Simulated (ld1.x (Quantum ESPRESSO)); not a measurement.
Run report: Ir, pseudopotential generation

System: iridium (Ir, Z = 77), core [Kr] 4d10 4f14, reference valence 5s2 5p6 5d7 6s1.5 6p0.5, valence charge 17.
Method: PAW potential, LDA (PZ), scalar-relativistic, made with ld1.x (Quantum ESPRESSO) 7.5.

Input:
```
 &input
   title='Ir', zed=77., rel=1, dft='PZ', iswitch=3,
   config='[Xe] 4f14 5d7 6s1.5 6p0.5',
   nld=3, rlderiv=2.55, eminld=-9.0, emaxld=5.0, deld=0.04
 /
 &inputp
   pseudotype=3, lpaw=.true., tm=.true., lloc=-2, rcloc=1.55,
   nlcc=.true., new_core_ps=.true., rcore=1.45,
   which_augfun='PSQ', rmatch_augfun_nc=.true.,
   file_pseudopw='Ir.UPF', file_wfcaegen='ae.wfc', file_wfcncgen='nc.wfc', file_beta='beta', file_chi='chi', file_wfcusgen='us.wfc'
 /
6
5S  1  0   2.00   0.00  1.30  1.75  0.0
6S  2  0   1.50   0.00  1.30  1.75  0.0
5P  2  1   6.00   0.00  1.50  1.70  0.0
6P  3  1   0.50   0.00  1.50  1.70  0.0
5D  3  2   7.00   0.00  2.05  2.35  0.0
5D  3  2   0.00   0.05  2.05  2.35  0.0
 &test
   configts(1)='5s2 5p6 5d7 6s1.5 6p0.5'
 /
```

Launched with:
```bash
ld1.x < Ir.in > Ir.out
```

Log:
```
     Program LD1 v.7.5
     --------------------------- All-electron run ----------------------------

     Ir
     scalar relativistic calculation

     atomic number is 77.00
     dft =PZ   lsd =0 sic =0 latt =0  beta=0.20 tr2=1.0E-14
     Exchange-correlation= PZ
                           (   1   1   0   0   0   0   0)
     mesh =1277 r(mesh) = 100.10249 a.u. xmin = -7.00 dx = 0.01250
     1 Ry =  13.60569312 eV, c = 137.03599908

     n l     nl                  e(Ry)          e(Ha)          e(eV)
     1 0     1S 1( 2.00)     -5591.5867     -2795.7934    -76077.4128
     2 0     2S 1( 2.00)      -978.3081      -489.1541    -13310.5603
     2 1     2P 1( 6.00)      -850.1743      -425.0871    -11567.2104
     3 0     3S 1( 2.00)      -228.8445      -114.4222     -3113.5878
     3 1     3P 1( 6.00)      -191.3867       -95.6934     -2603.9491
     4 0     4S 1( 2.00)       -48.8268       -24.4134      -664.3228
     4 1     4P 1( 6.00)       -36.5384       -18.2692      -497.1306
     3 2     3D 1(10.00)      -150.1054       -75.0527     -2042.2882
     5 0     5S 1( 2.00)        -7.2967        -3.6484       -99.2771
     5 1     5P 1( 6.00)        -4.1090        -2.0545       -55.9059
     4 2     4D 1(10.00)       -21.4507       -10.7254      -291.8517
     4 3     4F 1(14.00)        -4.6688        -2.3344       -63.5226
     5 2     5D 1( 7.00)        -0.6083        -0.3041        -8.2762
     6 0     6S 1( 1.50)        -0.5352        -0.2676        -7.2815
     6 1     6P 1( 0.50)        -0.1378        -0.0689        -1.8747

     final scf error:  2.6E-15 reached in  27 iterations

     Etot =  -35634.808446 Ry,  -17817.404223 Ha, -484836.268215 eV

     Ekin =   39617.881916 Ry,   19808.940958 Ha,  539028.743539 eV
     Encl =  -88446.590493 Ry,  -44223.295247 Ha,-1203377.168023 eV
     Eh   =   13865.845360 Ry,    6932.922680 Ha,  188654.436863 eV
     Exc  =    -671.945230 Ry,    -335.972615 Ha,   -9142.280594 eV

     normalization and overlap integrals

     s(1S/1S) =  1.000000  <r> =   0.0174  <r2> =    0.0004  r(max) =   0.0108
     s(2S/2S) =  1.000000  <r> =   0.0736  <r2> =    0.0064  r(max) =   0.0620
     s(2P/2P) =  1.000000  <r> =   0.0663  <r2> =    0.0054  r(max) =   0.0514
     s(3S/3S) =  1.000000  <r> =   0.1906  <r2> =    0.0415  r(max) =   0.1749
     s(3P/3P) =  1.000000  <r> =   0.1914  <r2> =    0.0425  r(max) =   0.1749
     s(4S/4S) =  1.000000  <r> =   0.4236  <r2> =    0.2025  r(max) =   0.3990
     s(4P/4P) =  1.000000  <r> =   0.4508  <r2> =    0.2311  r(max) =   0.4195
     s(3D/3D) =  1.000000  <r> =   0.1733  <r2> =    0.0352  r(max) =   0.1414
     s(5S/5S) =  1.000000  <r> =   0.9767  <r2> =    1.0710  r(max) =   0.8880
     s(5P/5P) =  1.000000  <r> =   1.1328  <r2> =    1.4535  r(max) =   1.0062
     s(4D/4D) =  1.000000  <r> =   0.4787  <r2> =    0.2651  r(max) =   0.4247
     s(4F/4F) =  1.000000  <r> =   0.5352  <r2> =    0.3510  r(max) =   0.3940
     s(5D/5D) =  1.000000  <r> =   1.7076  <r2> =    3.5034  r(max) =   1.3083
     s(6S/6S) =  1.000000  <r> =   2.8478  <r2> =    9.2780  r(max) =   2.3838
     s(6P/6P) =  1.000000  <r> =   4.3798  <r2> =   22.6588  r(max) =   3.3828

     ------------------------ End of All-electron run ------------------------

     --------------------- Generating PAW atomic setup --------------------

      Generating local potential from pseudized AE potential:
      Matching radius rcloc =   1.5500
      Enforcing V''(0)=0 (lloc=-2)

      Local pseudo, rcloc= 1.539 Estimated cut-off energy=    13.59 Ry

      Computing core charge for nlcc:

       r > 1.46 : true rho core
      Core charge pseudized with two Bessel functions
      Integrated core pseudo-charge :   2.79
      Wfc-us  5S rcutus= 1.744  Estimated cut-off energy=    18.78 Ry
      Wfc-us  6S rcutus= 1.744  Estimated cut-off energy=    38.14 Ry
      Wfc-us  5P rcutus= 1.701  Estimated cut-off energy=    29.41 Ry
      Wfc-us  6P rcutus= 1.701  Estimated cut-off energy=    53.42 Ry
      Wfc-us  5D rcutus= 2.354  Estimated cut-off energy=    21.27 Ry
      Wfc-us  5D rcutus= 2.354  Estimated cut-off energy=    29.65 Ry

     Required augmentation: PSQ   radius:    2.350000

     Q pseudized with Bessel functions
     Expected ecutrho=     167.5948 due to l1=  0   l2=  1

 %%%%%%%%%%%%%%%%%%%%%%%%%%%%%%%%%%%%%%%%%%%%%%%%%%%%%%%%%%%%%%%%%%%%%%%%%%%%%%
     Error in routine new_paw_hamiltonian (1):
     negative rho
 %%%%%%%%%%%%%%%%%%%%%%%%%%%%%%%%%%%%%%%%%%%%%%%%%%%%%%%%%%%%%%%%%%%%%%%%%%%%%%

     stopping ...
```

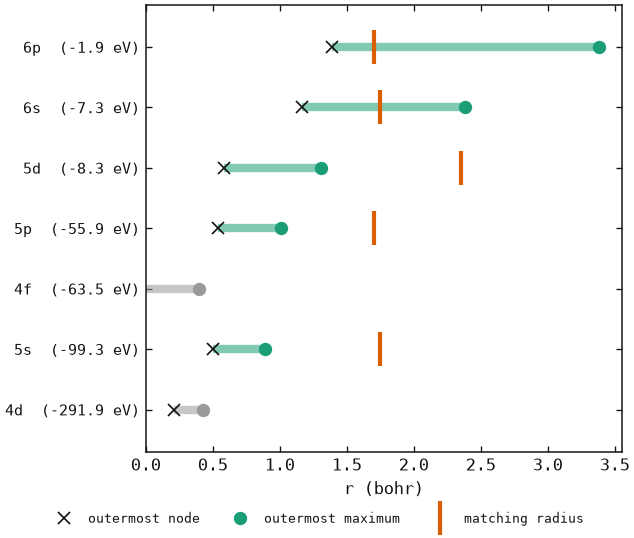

**Figure 1.** Outer shells of the all-electron reference atom: each bar runs from the outermost node (or the nucleus) to the outermost maximum of u(r); the tick is the radius chosen for the pseudo-wave. Shells without a tick have no pseudo-wave of their own. Levels, nodes and maxima are from ld1.x, scalar-relativistic.

- Radii against the shells: 5s: 1.75 bohr, outside the maximum; 5p: 1.70 bohr, outside the maximum; 5d: 2.35 bohr, outside the maximum; 6s: 1.75 bohr, between node and maximum; 6p: 1.70 bohr, between node and maximum.

Outcome:

```
quantity                      value
 outcome        ended with an error
hardware  1 CPU thread, shared host
```

Diagnosis:

The generator stopped with the message “new_paw_hamiltonian: negative rho”. In words: the spherical valence density built from the smooth waves and the augmentation charge turned negative at some radius.

Timing: the calculation behind this lasted 0.16 s of wall time on one thread (processor not recorded).
